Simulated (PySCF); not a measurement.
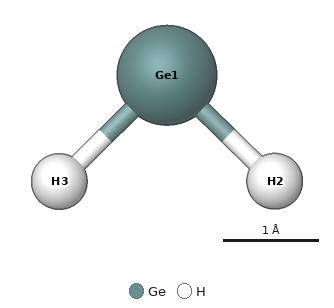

Figure 1. The structure as given in the input (ball-and-stick view, seen on its broad side; atoms are numbered from 1 in the order of the input). Sticks mark near contacts. Bond lengths as drawn: Ge–H 1.59 Å.

# GeH2 (charge +1): single-point calculation

System: GeH2, charge +1, multiplicity 2.
Method: PBE0/def2-TZVPP, UKS, dispersion D4 (PySCF 2.14.0).

The geometry was optimised with PBE0-D4/def2-TZVP.

**The program's output**
```
WARN: HOMO -0.233153589644092 >= LUMO -0.233153589644092

converged SCF energy = -2077.5308879383  <S^2> = 0.7546741  2S+1 = 2.0046687
Final energy -2077.530887938295
```

This output came from the following input.

**Input (job.py)**
```python
from pyscf import gto, dft

molecule = gto.M(
    atom='''
Ge    -1.087921     0.770249    -0.453011
H      1.521749     1.450832     0.890252
H     -0.381925    -2.158617    -0.416552
''',
    max_memory=1860,
    unit='bohr',
    charge=1,
    basis='def2-tzvpp',
    spin=1,
    verbose=3,
)

ks = dft.UKS(molecule, xc='pbe0')
ks.disp = 'd4'
ks.grids.level = 5
ks.conv_tol = 1e-10
ks.kernel()
if not ks.converged:
    ks = ks.newton().run(ks.mo_coeff, ks.mo_occ)

etot = ks.e_tot
print('Final energy', etot)
```

Launch command:
```bash
OMP_NUM_THREADS=1 python job.py
```

**Summary**

| quantity | value |
| --- | --- |
| outcome | converged |
| total energy | −2077.530888 hartree |
| dispersion energy | −0.000406 hartree |
| basis functions | 76 |
| ⟨S²⟩ | 0.755 |
| hardware | 1 thread of AMD EPYC (Zen 3), 64 GiB of memory available, shared host |
| wall time | 7.5 s |
| peak memory | 0.36 GiB |

Also noted for this run: dipole of an ion depends on the origin.
